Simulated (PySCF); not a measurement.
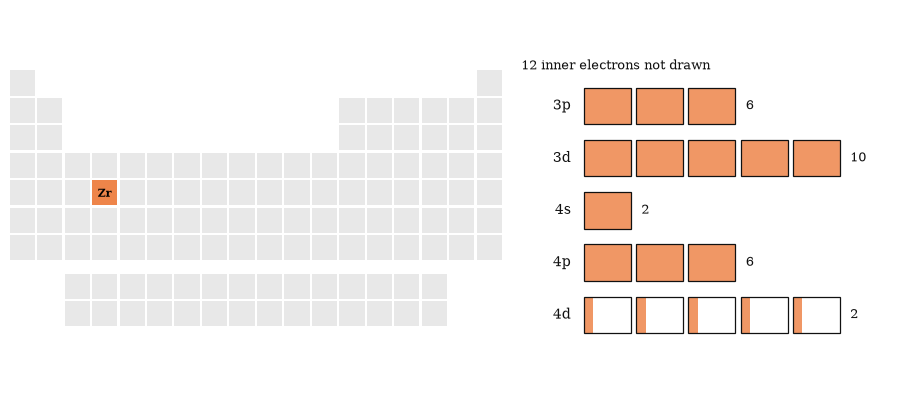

**Figure 1.** Left, the place of zirconium in the periodic table; right, the outer shells of the nominal configuration: a box for each of the 2l + 1 orbitals, shaded by the share of the shell that is filled, with the electron count at the right.

Atomic calculation for Zr²⁺

Zr²⁺, configuration 1s2 2s2 2p6 3s2 3p6 3d10 4s2 4p6 4d2, multiplicity 3. Level asked for: unrestricted B3LYP, aug-cc-pVDZ-PP with ECP28, scalar-relativistic core potential (PySCF).

**Input file**
```python
from pyscf import gto, scf, dft, mp, cc
import basis_set_exchange as bse
txt = bse.get_basis("aug-cc-pVDZ-PP", elements=["Zr"], fmt="nwchem", header=False)
cut = txt.index("\nECP")
mol = gto.M(atom="Zr 0 0 0", charge=2, spin=2, symmetry="D2h",
            basis=gto.basis.parse(txt[:cut]),
            ecp={"Zr": gto.basis.parse_ecp(txt[cut:])})
mf = dft.UKS(mol, xc="B3LYP")
mf.irrep_nelec = {'Ag': (2, 1), 'B1g': (1, 0), 'B1u': (1, 1), 'B2u': (1, 1), 'B3u': (1, 1)}
mf.kernel()
```

The script is an equivalent of what the driver set up; the driver computed the properties (radii, ⟨L²⟩, response) afterwards. It also set what the script leaves out: max_cycle = 2, guess = atom. It held the occupations shell by shell, which the script's counts by irreducible representation don't always enforce.

The run was one of a batch that the task file lists, launched with:
```bash
OMP_NUM_THREADS=1 python <driver script> TASK.json OUT
```

**Output (extracts)**
```
damping factor = 0
level_shift factor = 0
DIIS = <class 'pyscf.scf.diis.CDIIS'>
diis_start_cycle = 1
diis_space = 10
diis_damp = 0
SCF conv_tol = 1e-09
SCF conv_tol_grad = None
number electrons alpha = 6  beta = 4
irrep_nelec {'Ag': (2, 1), 'B1g': (1, 0), 'B2g': (0, 0), 'B3g': (0, 0), 'Au': (0, 0), 'B1u': (1, 1), 'B2u': (1, 1), 'B3u': (1, 1)}
XC functionals = B3LYP
    P. J. Stephens, F. J. Devlin, C. F. Chabalowski, and M. J. Frisch.,  J. Phys. Chem. 98, 11623 (1994)
alpha HOMO (B1g) = -0.171326670267412  LUMO (Ag) = -0.171326670267419

WARN: HOMO -0.171326670267412 >= LUMO -0.214465374447968

cycle= 1 E= -45.9187878763337  delta_E= 0.746  |g|= 0.176  |ddm|= 1.07
alpha HOMO (Ag) = -0.773257870888933  LUMO (B3g) = -0.766334790632032
  HOMO = -0.773257870889  LUMO = -0.766334790632  gap/eV = 0.18839
cycle= 2 E= -46.0242311754304  delta_E= -0.105  |g|= 0.183  |ddm|= 1.91
SCF not converged.
SCF energy = -46.0242311754304 after 2 cycles  <S^2> = 2.0002554  2S+1 = 3.0001703
```

**Outcome**

| quantity | value |
| --- | --- |
| outcome | not converged |
| total energy (valence electrons, under a core potential) | −46.024231 hartree |
| ⟨S²⟩ | 2.000 |
| ⟨L²⟩ | 12.00 |
| SCF iterations | 2 |
| hardware | 1 thread of Arm Neoverse V2, 23 GiB of memory available, shared host |

**What went wrong**

This input holds a deliberate fault: too few SCF iterations. The run did not meet its convergence test in 2 iterations, so its last values are not results.

Run time: the PySCF run behind this lasted 0.43 s of wall time on one thread of Arm Neoverse V2. The machine was shared with other jobs, which can slow a run. Work shared with other runs, such as the integrals, isn't counted.
